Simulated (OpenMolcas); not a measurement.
# Excited-state calculation of SiH3 (charge +1) (part 1 of 3)

System: SiH3, charge +1.
Method: CASPT2/ANO-R1, sfX2C (OpenMolcas 26.06).

The geometry comes from this level: PBE0-D4/def2-TZVP.

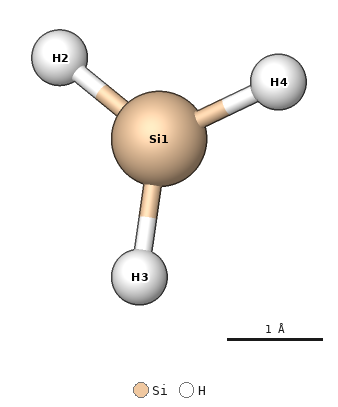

*The input geometry (ball-and-stick view, seen at a tilt; atoms are numbered from 1 in the order of the input).*

### Input file
```
* H3Si CASPT2

&GATEWAY
  BASISSET
  Si.ANO-R1....
  Si1 0.000000 0.000000 0.000000 angstrom
  End of Basis
  BASISSET
  H.ANO-R1....
  H2 0.686900 0.675400 1.113000 angstrom
  H3 -0.118400 -1.467200 -0.009900 angstrom
  H4 -0.568500 0.791700 -1.103100 angstrom
  End of Basis
  FINITE
  RX2C

&SEWARD

&RASSCF
  FILEORB=$CurrDir/step2.RasOrb
  SPIN=1
  NACTEL=6 0 0
  INACTIVE=5
  RAS2=7
  CIROOT=2 2 1
  ORBLISTING=NoCore
  ORBAPPEAR=Compact

&CASPT2
  XMULTISTATE=all
  IPEA=0.25
  SHIFT=0.2
```

Hardware: 1 thread of Intel Xeon @ 2.90GHz (Ice Lake), 64 GiB of memory available, shared host.

Launch command:
```bash
export MOLCAS_MEM=1860
pymolcas step11.inp > step11.log
```

### Log
```
--- Start Module: gateway ---

                                              &GATEWAY

                       available to each process: 1.9 GB of memory, 1 thread

++    Symmetry information:
      ---------------------

                    Character Table for C1

                             E
                    a        1  x, y, xy, Rz, z, xz, Ry, yz, Rx, I
--

++    Basis set information:
      ----------------------

      Basis set label: SI.ANO-R...4S3P1D.

      Electronic valence basis set:
      ------------------
      Associated Effective Charge  14.000000 au
      Associated Actual Charge     14.000000 au
      Nuclear Model: Finite nucleus - Gaussian distribution
        Gaussian exponent, Xi/bohr**(-2):  4.34677E+08

      Shell  nPrim  nBasis  Cartesian Spherical Contaminant
         s      16       4        X
         p      11       3        X
         d       7       1                 X

      Basis set label: H.ANO-R...2S1P.

      Electronic valence basis set:
      ------------------
      Associated Effective Charge   1.000000 au
      Associated Actual Charge      1.000000 au
      Nuclear Model: Finite nucleus - Gaussian distribution
        Gaussian exponent, Xi/bohr**(-2):  2.12482E+09

      Shell  nPrim  nBasis  Cartesian Spherical Contaminant
         s       7       2        X
         p       4       1        X
--

++    Molecular structure info:
      -------------------------

                    ************************************************
                    **** Cartesian Coordinates / bohr, angstrom ****
                    ************************************************

     Center  Label                x              y              z                     x              y              z
        1      SI1              0.000000       0.000000       0.000000              0.000000       0.000000       0.000000
        2      H2               1.298053       1.276321       2.103265              0.686900       0.675400       1.113000
        3      H3              -0.223744      -2.772606      -0.018708             -0.118400      -1.467200      -0.009900
        4      H4              -1.074309       1.496096      -2.084557             -0.568500       0.791700      -1.103100

                    ***************************************
                    *    InterNuclear Distances / bohr    *
                    ***************************************

               1 SI1           2 H2            3 H3            4 H4
    1 SI1      0.000000
    2 H2       2.781665        0.000000
    3 H3       2.781682        4.817930        0.000000
    4 H4       2.781694        4.818118        4.817988        0.000000

                    *******************************************
                    *    InterNuclear Distances / angstrom    *
                    *******************************************

               1 SI1           2 H2            3 H3            4 H4
    1 SI1      0.000000
    2 H2       1.471994        0.000000
    3 H3       1.472003        2.549539        0.000000
    4 H4       1.472009        2.549638        2.549570        0.000000

                    **************************************
                    *    Valence Bond Angles / degree    *
                    **************************************
                          Atom centers                 Phi
                      2 H2       1 SI1      3 H3       120.00
                      2 H2       1 SI1      4 H4       120.00
                      3 H3       1 SI1      4 H4       120.00
--

            Nuclear Potential Energy             15.72145008 au

--- Stop Module: gateway /rc=_RC_ALL_IS_WELL_ ---

--- Start Module: seward ---

                                              &SEWARD

                       available to each process: 1.9 GB of memory, 1 thread

               SEWARD will generate:
                  Multipole Moment integrals up to order  2
                  Kinetic Energy integrals
                  Nuclear Attraction integrals (finite nuclei - Gaussian type)
                  One-Electron Hamiltonian integrals
                  Velocity integrals
                  Relativistic X2C integrals
                  Orbital angular momentum around (  0.0000  -0.0000   0.0000 )
                  Velocity quadrupole around (  0.0000  -0.0000   0.0000 )
                  Atomic mean-field integrals
                  Two-Electron Repulsion integrals

                   Integrals are discarded if absolute value <: 1.00E-14
                   Integral cutoff threshold is set to       <: 1.00E-16

            Nuclear Potential Energy             15.72145008 au

      Basis set specifications :
      Symmetry species         a
      Basis functions           33

--- Stop Module: seward /rc=_RC_ALL_IS_WELL_ ---
--- Module seward spent 1 second ---

--- Start Module: rasscf ---

                                              &RASSCF

                       available to each process: 1.9 GB of memory, 1 thread

      Header of the ONEINT file:
      --------------------------

      OrdInt status: non-squared

      Cartesian coordinates in angstrom:
      -----------------------------------------------------
      No.  Label        X            Y            Z
      -----------------------------------------------------
       1   SI1        0.00000000   0.00000000   0.00000000
       2   H2         0.68690000   0.67540000   1.11300000
       3   H3        -0.11840000  -1.46720000  -0.00990000
       4   H4        -0.56850000   0.79170000  -1.10310000
      -----------------------------------------------------
      Nuclear repulsion energy =   15.72145008

++    Wave function specifications:
      -----------------------------

      Number of closed shell electrons          10
      Number of electrons in active shells       6
      Max number of holes in RAS1 space          0
      Max nr of electrons in RAS3 space          0
      Number of inactive orbitals                5
      Number of active orbitals                  7
      Number of secondary orbitals              21
      Spin quantum number                      0.0
      State symmetry                             1
--

++    Orbital specifications:
      -----------------------

      Symmetry species                           1
                                                 a
      Frozen orbitals                            0
      Inactive orbitals                          5
      Active orbitals                            7
      RAS1 orbitals                              0
      RAS2 orbitals                              7
      RAS3 orbitals                              0
      Secondary orbitals                        21
      Deleted orbitals                           0
      Number of basis functions                 33
--

++    CI expansion specifications:
      ----------------------------

      Number of CSFs                           490
      Number of spin combinations              630
      Number of determinants                  1225
      Number of root(s) required                 2
      Root chosen for geometry opt.              2
      CI roots used                              1     2
      weights                                0.500 0.500
      highest root included in the CI            2
      max. size of the explicit Hamiltonian    200
--

++    Optimization specifications:
      ----------------------------

      RASSCF algorithm: Conventional
      Maximum number of macro iterations       200
      Maximum number of SX iterations          100
      Threshold for RASSCF energy            1.000E-08
      Threshold for max MO rotation          1.000E-01
      Threshold for max BLB element          1.000E-04
      Level shift parameter                  5.000E-01
      Make Quasi-Newton update
--

      The MO-coefficients are taken from the file:
      step2.RasOrb
      Title: RASSCF average (pseudo-natural) orbitals

      Total molecular charge    1.00

      ************************************************************************************************************************
      *                                            Wave function control section                                             *
      ************************************************************************************************************************

                                         RASSCF iterations: Energy and convergence statistics
                                         ----------------------------------------------------

          iter iter root      energy       change     param      element    value   shift minimum  type update hh:mm:ss
 Nr of preliminary CI iterations:   4
        1   1   30    0  -290.71334497    0.00E+00   3.56E-01*   9  24 1 -1.76E-01*  0.25   0.00    SX    NO    0:00:00
        2   4   24    0  -290.85728779   -1.44E-01* -2.58E-01*   9  13 1 -8.60E-02*  0.04   0.00    SX    NO    0:00:00
        3   3   14    0  -290.89536026   -3.81E-02*  1.03E-01*   9  13 1 -3.44E-02*  0.00   0.00    SX    NO    0:00:00
        4   3   11    0  -290.90106246   -5.70E-03* -4.09E-02    9  13 1 -1.36E-02*  0.00   0.00    SX    NO    0:00:00
        5   3   11    0  -290.90213601   -1.07E-03* -3.23E-02    9  13 1 -5.80E-03*  0.00   1.87    LS   YES    0:00:00
        6   3   10    0  -290.90243103   -2.95E-04*  1.43E-02    8  19 1  2.15E-03*  0.00   1.10    QN   YES    0:00:00
        7   3   10    0  -290.90246855   -3.75E-05*  1.45E-02    8  19 1  9.17E-04*  0.00   2.06    LS   YES    0:00:00
        8   4   10    0  -290.90248235   -1.38E-05*  6.89E-03    9  24 1 -9.52E-04*  0.00   1.06    QN   YES    0:00:00
        9   3    9    0  -290.90249077   -8.42E-06*  4.25E-03    9  24 1 -4.47E-04*  0.00   1.62    LS   YES    0:00:00
       10   3    8    0  -290.90249224   -1.47E-06*  1.04E-03    8  19 1 -1.36E-04*  0.00   1.02    QN   YES    0:00:00
       11   4    8    0  -290.90249273   -4.93E-07*  5.37E-04    6  18 1 -4.61E-05   0.00   1.52    LS   YES    0:00:00
       12   3    8    0  -290.90249280   -6.60E-08* -4.21E-04    9  24 1  8.87E-05   0.00   1.02    QN   YES    0:00:00
       13   4    7    0  -290.90249285   -4.45E-08* -4.40E-04    9  17 1 -2.71E-05   0.00   1.72    QN   YES    0:00:00
       14   5    7    0  -290.90249288   -3.33E-08* -6.76E-04    9  17 1 -3.46E-05   0.00   1.84    QN   YES    0:00:00
       15   5    8    0  -290.90249294   -6.51E-08* -2.47E-02    9  24 1 -8.16E-05   0.00   2.50    QN   YES    0:00:00
       16   7   11    0  -290.90249739   -4.45E-06* -3.61E-02    9  24 1 -1.55E-03*  0.00   0.96    QN   YES    0:00:00
       17   7   14    0  -290.90242986    6.75E-05* -2.07E-02    9  24 1 -3.23E-03*  0.00   0.09    LS   YES    0:00:00
       18   5   12    0  -290.90249204   -6.22E-05*  6.79E-03    9  24 1 -2.29E-03*  0.00   1.53    QN   YES    0:00:00
       19   5   11    0  -290.90250848   -1.64E-05*  5.61E-03    9  24 1 -1.97E-03*  0.00   1.16    QN   YES    0:00:00
       20   5   11    0  -290.90252014   -1.17E-05*  7.31E-02    9  24 1 -1.95E-03*  0.00   2.50    QN   YES    0:00:00
       21   7   12    0  -290.90255928   -3.91E-05*  3.05E-02    7  18 1  1.74E-03*  0.00   0.67    QN   YES    0:00:00
       22   6   12    0  -290.90259600   -3.67E-05*  6.12E-03    5  19 1 -2.41E-03*  0.00   0.77    QN   YES    0:00:00
       23   5   12    0  -290.90260960   -1.36E-05*  8.83E-03    9  24 1 -7.80E-04*  0.00   2.50    LS   YES    0:00:00
       24   5   11    0  -290.90261437   -4.77E-06*  2.36E-03    5  19 1  2.31E-03*  0.00   0.76    QN   YES    0:00:00
       25   5   11    0  -290.90261794   -3.57E-06* -3.26E-03    9  24 1 -4.61E-04*  0.00   0.86    QN   YES    0:00:00
       26   5   10    0  -290.90261934   -1.41E-06*  5.89E-03    9  24 1 -4.41E-04*  0.00   2.50    QN   YES    0:00:00
       27   6   10    0  -290.90262144   -2.10E-06* -2.96E-03    5  30 1  4.66E-04*  0.00   1.29    QN   YES    0:00:00
       28   5   10    0  -290.90262247   -1.03E-06* -4.30E-03    5  30 1  3.87E-04*  0.00   1.91    QN   YES    0:00:00
       29   6   10    0  -290.90262360   -1.13E-06*  7.76E-04    5  19 1 -1.51E-04*  0.00   1.04    QN   YES    0:00:00
       30   3    7    0  -290.90262374   -1.45E-07*  1.16E-03    5  19 1  6.86E-05   0.00   2.50    LS   YES    0:00:00
       31   4   10    0  -290.90262376   -2.00E-08*  3.55E-04    5  19 1  2.16E-04*  0.00   0.59    QN   YES    0:00:00
       32   4    7    0  -290.90262382   -6.28E-08* -2.35E-04    4  31 1 -3.22E-05   0.00   1.24    QN   YES    0:00:00
       33   3    6    0  -290.90262384   -1.33E-08*  2.30E-04    8  20 1 -7.61E-06   0.00   1.49    QN   YES    0:00:00
       34   3    6    0  -290.90262384   -3.34E-09  -4.37E-05    4  20 1  1.26E-05   0.00   1.08    QN   YES    0:00:00
      Convergence after 34 iterations
       35   1    6    0  -290.90262384   -2.30E-10  -4.37E-05    4  20 1  2.46E-06   0.00   1.08    QN   YES    0:00:00

      ************************************************************************************************************************
                                                      Wave function printout:
                       occupation of active orbitals, and spin coupling of open shells (u,d: Spin up or down)
      ************************************************************************************************************************

      Note: transformation to natural orbitals
      has been made, which may change the order of the CSFs.

      printout of CI-coefficients larger than  0.05 for root  1
      energy=    -291.005517
      conf/sym  1111111     Coeff  Weight
             1  2220000  -0.97913 0.95870
             9  2u2000d   0.07163 0.00513
            16  2200200   0.05391 0.00291
            31  2ud0u0d  -0.08987 0.00808
            46  2020200   0.07524 0.00566
            69  0220020   0.06416 0.00412

      printout of CI-coefficients larger than  0.05 for root  2
      energy=    -290.799731
      conf/sym  1111111     Coeff  Weight
             6  2u2d000  -0.96012 0.92184
            20  220u00d  -0.05149 0.00265
            25  2udud00   0.18101 0.03277
            50  202u00d  -0.08657 0.00749
            74  2uudd00   0.07797 0.00608
            93  2u0d200  -0.07893 0.00623
           141  20udu0d   0.05096 0.00260
           235  0u2dud0  -0.05184 0.00269
           238  0u2d020   0.06296 0.00396

      Natural orbitals and occupation numbers for root  1
      sym 1:   1.981504   1.972589   1.972977   0.006427   0.032465   0.017516   0.016522

      Natural orbitals and occupation numbers for root  2
      sym 1:   1.975659   1.002495   1.929820   1.000000   0.064522   0.020101   0.007403

      ************************************************************************************************************************
      *                                                    Final results                                                     *
      ************************************************************************************************************************

++    Final optimization conditions:
      ------------------------------

      Average CI energy                            -290.90262384
      RASSCF energy for state  2                   -290.79973072
      Super-CI energy                                -0.00000000
      RASSCF energy change                            0.00000000
      Max change in MO coefficients               4.131E-05
      Max non-diagonal density matrix element    -4.368E-05
      Maximum BLB matrix element                  2.465E-06
      (orbital pair   4,  20 in symmetry   1)
      Norm of electronic gradient            3.709E-02
--

      Final state energy(ies):
      ------------------------

::    RASSCF root number  1 Total energy:   -291.00551696
::    RASSCF root number  2 Total energy:   -290.79973072

++    Molecular orbitals:
      -------------------

      Pseudonatural active orbitals and approximate occupation numbers

      MOLECULAR ORBITALS FOR SYMMETRY SPECIES 1: a

      INDEX  ENERGY  OCCUPATION COEFFICIENTS ...
          1  -69.2705    2.0000
                 1 SI1    1s     ( 0.9994)
          2   -6.4851    2.0000
                 2 SI1    2s     ( 0.9989)
          3   -4.5618    2.0000
                 5 SI1    2px    ( 0.1758)   8 SI1    2py    (-0.8863)  11 SI1    2pz    ( 0.4275)
          4   -4.5616    2.0000
                 5 SI1    2px    (-0.8666)  11 SI1    2pz    ( 0.4944)
          5   -4.5605    2.0000
                 5 SI1    2px    ( 0.4666)   8 SI1    2py    ( 0.4574)  11 SI1    2pz    ( 0.7563)
          6   -0.8939    1.9767
                 3 SI1    3s     ( 0.5648)   6 SI1    3px    ( 0.1690)   9 SI1    3py    ( 0.1656)  12 SI1    3pz    ( 0.2739)
                19 H2     1s     ( 0.3249)  20 H2     2s     (-0.2339)
          7   -0.7132    1.4807
                 9 SI1    3py    (-0.4708)  12 SI1    3pz    ( 0.2270)  24 H3     1s     ( 0.2991)  25 H3     2s     (-0.2230)
                29 H4     1s     (-0.2983)  30 H4     2s     ( 0.2225)
          8   -0.8533    1.9528
                 3 SI1    3s     (-0.4177)   6 SI1    3px    ( 0.2202)   9 SI1    3py    ( 0.2156)  12 SI1    3pz    ( 0.3569)
                19 H2     1s     ( 0.1187)  20 H2     2s     (-0.1109)  24 H3     1s     (-0.2357)  25 H3     2s     ( 0.1709)
                29 H4     1s     (-0.2365)  30 H4     2s     ( 0.1715)
          9   -0.3026    0.5032
                 6 SI1    3px    (-0.8556)  12 SI1    3pz    ( 0.4881)
         10    0.0606    0.0483
                 2 SI1    2s     (-0.1445)   3 SI1    3s     (-1.0484)   6 SI1    3px    ( 0.1587)   9 SI1    3py    ( 0.1566)
                12 SI1    3pz    ( 0.2570)  18 SI1    3d2+   (-0.1196)  19 H2     1s     ( 0.3279)  20 H2     2s     (-0.2152)
                24 H3     1s     ( 0.6425)  25 H3     2s     (-0.3707)  29 H4     1s     ( 0.6421)  30 H4     2s     (-0.3705)

         11    0.2813    0.0194
                 3 SI1    3s     ( 0.3231)   6 SI1    3px    ( 0.5828)   9 SI1    3py    ( 0.5597)  12 SI1    3pz    ( 0.9461)
                19 H2     1s     (-1.1056)  20 H2     2s     ( 0.5816)  24 H3     1s     ( 0.2727)  25 H3     2s     (-0.1123)
                29 H4     1s     ( 0.2878)  30 H4     2s     (-0.1201)
         12    0.2374    0.0188
                 6 SI1    3px    ( 0.2304)   9 SI1    3py    (-1.1890)  12 SI1    3pz    ( 0.5639)  24 H3     1s     (-0.7988)
                25 H3     2s     ( 0.4120)  27 H3     2py    (-0.1017)  29 H4     1s     ( 0.7943)  30 H4     2s     (-0.4103)
```

Time and hardware: the OpenMolcas run behind this (4 atoms in its input) needed 5.4 s on one thread of Intel Xeon Platinum 8375C (Ice Lake). The machine was shared with other jobs, which can slow a run.
